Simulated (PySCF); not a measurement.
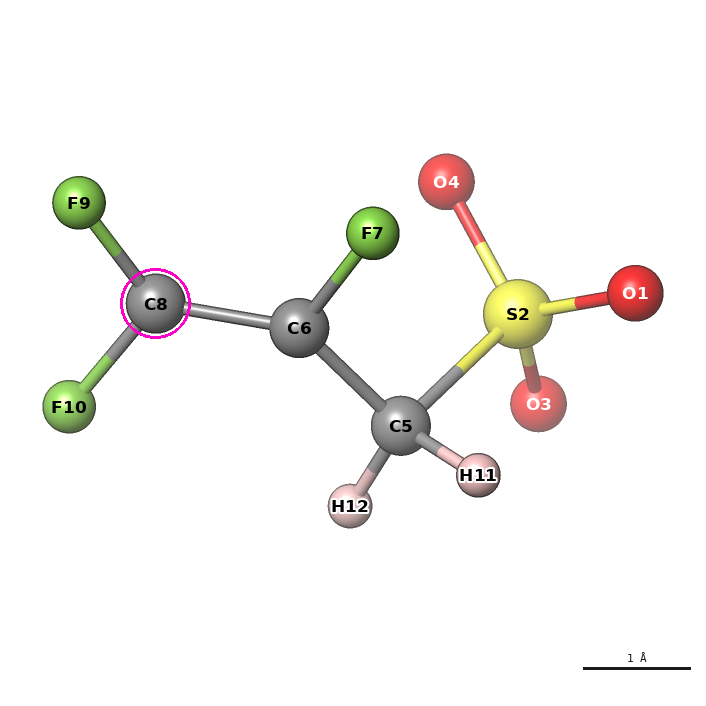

Orthographic view. Depth is shown by fading: the farther an atom, the more it takes the colour of the background. Charge −1, singlet. Geometry: a frame of a GFN2-xTB molecular-dynamics simulation, not a minimum.

> Which atoms are bonded to the circled atom?

The circled atom is C8; it is bonded to C6, F9, F10.

> Which two atoms are farthest apart in space?

O3 and F9, 5.75 Å.

> What is the shortest path along bonds from the circled atom to O3?

C8–C6–C5–S2–O3, 4 bonds; through space the two are 4.61 Å apart.

> Of S2 and C5, which is nearer the viewer?

C5; the bond to S2 points away from the viewer, so it looks shorter than its 1.91 Å.

The PBE0/pcSseg-1 NMR shielding run behind this (12 atoms in its input) needed 39 s of wall time on one thread of Arm Neoverse N1, with a peak memory of 0.89 GiB. The host was shared with other jobs.
